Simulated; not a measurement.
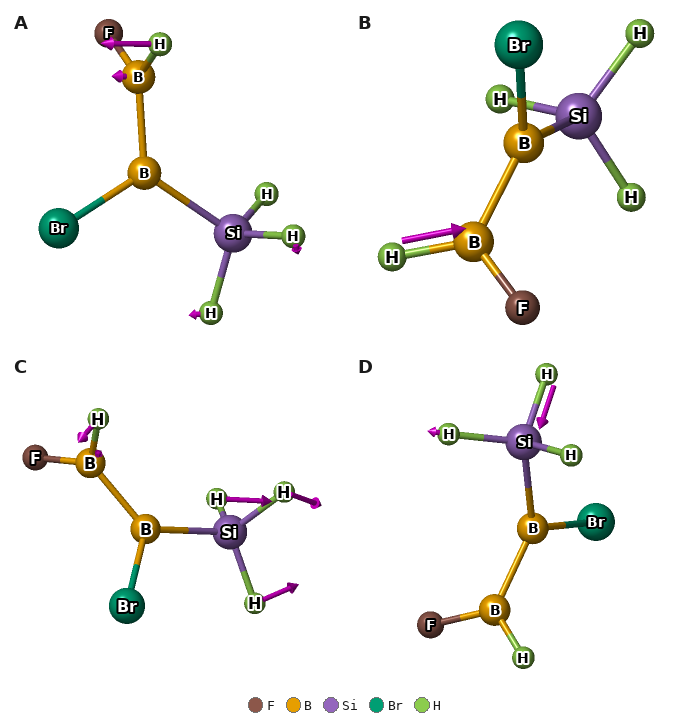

4 normal modes of one molecule or complex, as arrows. Harmonic vibrations computed with RKS PBE0-D4/def2-TZVP at a stationary point of the same level.

Question: Match the panels to the wavenumbers 141 cm⁻¹, 869 cm⁻¹, 2232 cm⁻¹, 2560 cm⁻¹.

Answer: A: 141 cm⁻¹
B: 2560 cm⁻¹, B–H stretching
C: 869 cm⁻¹, angle bending
D: 2232 cm⁻¹, Si–H stretching

Run time: the PBE0-D4/def2-TZVP vibrational analysis behind this (9 atoms in its input) took 3 min of wall time on 4 threads (processor not recorded). The program was a development build.
